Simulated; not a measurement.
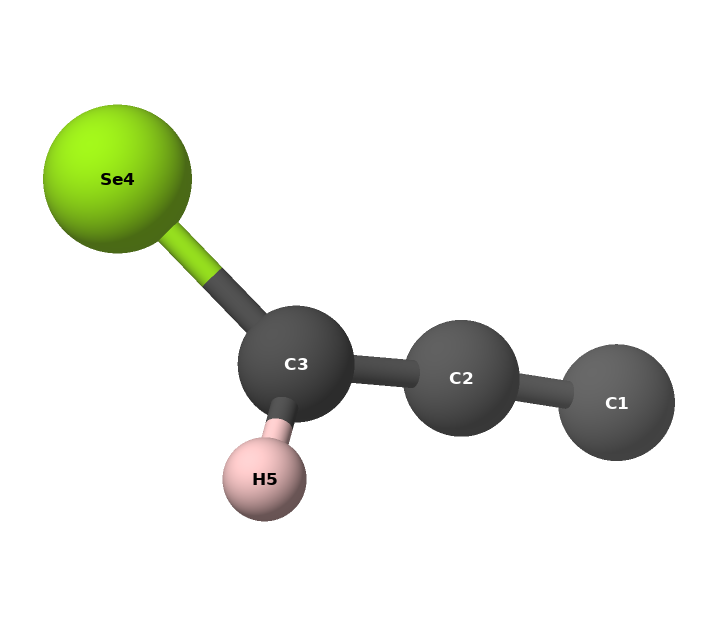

Numbered structure. State: charge −1, singlet. The computed structure is the end point of a PBE-D4/def2-SVPD optimisation. No frequency run is at hand to confirm it as a minimum.

List the bonds and their lengths.

```tsv
bond	length (Å)
C1–C2	1.278
C2–C3	1.379
C3–Se4	1.840
C3–H5	1.110
```

Timing: a run of the calculation behind this (5 atoms in its input) took 26 s of wall time on 2 threads of Intel Xeon Platinum 8259CL. The host was shared, and the program was a development build.
